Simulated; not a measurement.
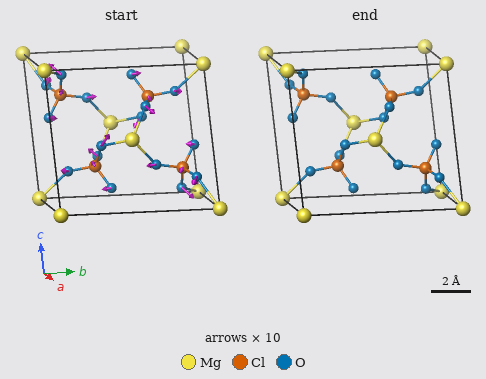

The structure of crystalline MgCl$_{2}$O$_{8}$ (set up in P2_1/c) before (left) and after (right) a relaxation, at one scale. The purple arrows give the displacements, magnified 10 times.

Style: ball-and-stick. Shown: the cell of the calculation, slightly off an axis.

Level of theory: DFT, PBE, plane-wave PAW, default files, scalar-relativistic. Set-up: plane-wave cutoff 420 eV; k-point mesh 6 × 3 × 4; occupations fermi dirac; smearing width 0.02 eV; no spin polarisation; atoms relaxed in a fixed cell; force threshold 0.02 eV/Å; at most 60 steps.

Summarise the run.

After 6 geometry steps the energy has fallen by 18.1 meV per atom. Largest force component: 1.7 eV/Å at the start, 0.0049 eV/Å at the end. The largest moves, 0.092 Å, are those of O atoms. Largest moves by element: O 0.092 Å, Cl 0.036 Å. Mg stays in place. The lattice vectors keep their values. Among the contacts that change: Mg–O 2.121 → 2.082 Å, Cl–O 1.432 → 1.468 Å, Mg–O 2.081 → 2.066 Å, Cl–O 1.463 → 1.477 Å. Bond angles that change, for instance: O–Cl–O 114.3° → 111.3°, O–Cl–O 110.0° → 107.9°, O–Cl–O 104.2° → 106.3°. The space group stays P2_1/c (No. 14). The run took 3.8 min on 2 threads of Intel(R) Xeon(R) Processor @ 2.50GHz (Skylake/Cascade Lake), with other jobs on the host, peak memory 1 GiB.
